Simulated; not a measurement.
# Amorphous SiO₂: density of states by PBEsol, PBE, r²SCAN and HSE06

Amorphous SiO₂. The cell has 96 atoms. It was melted and quenched with a classical force field, then relaxed with PBE. The same atoms were then run with PBEsol, PBE, r²SCAN and HSE06, each at the Γ point alone. Each curve has its zero at its own highest filled level.

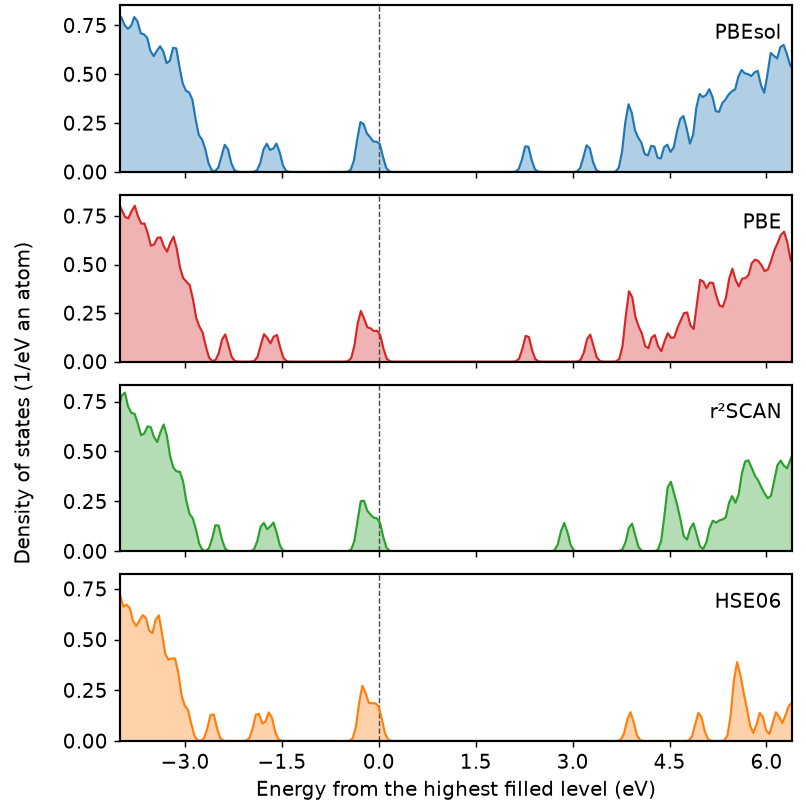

| functional | gap (eV) |
| --- | --- |
| PBEsol | 2.29 |
| PBE | 2.29 |
| r²SCAN | 2.87 |
| HSE06 | 3.89 |

The lone PBEsol peak at 2.3 eV is a single level: the Γ point catches only the bottom of that band here and with the other functionals, and more k-points would fill the empty stretch above it. From PBEsol to HSE06 the gap grows by 1.60 eV, from 2.29 to 3.89 eV.

Unless a measurement is named, the values are calculated.

What the underlying runs cost (SCF and DOS, SiO2, 96 atoms, k-mesh 1×1×1), all on 4 threads of Intel Xeon Platinum 8488C (Sapphire Rapids), shared host:

| level | cutoff | wall time |
| --- | --- | --- |
| PBE | 420 eV | 13 s |
| HSE06 | 420 eV | 3.3 min |
| r2SCAN | 500 eV | 35 s |
| PBEsol | 420 eV | 16 s |
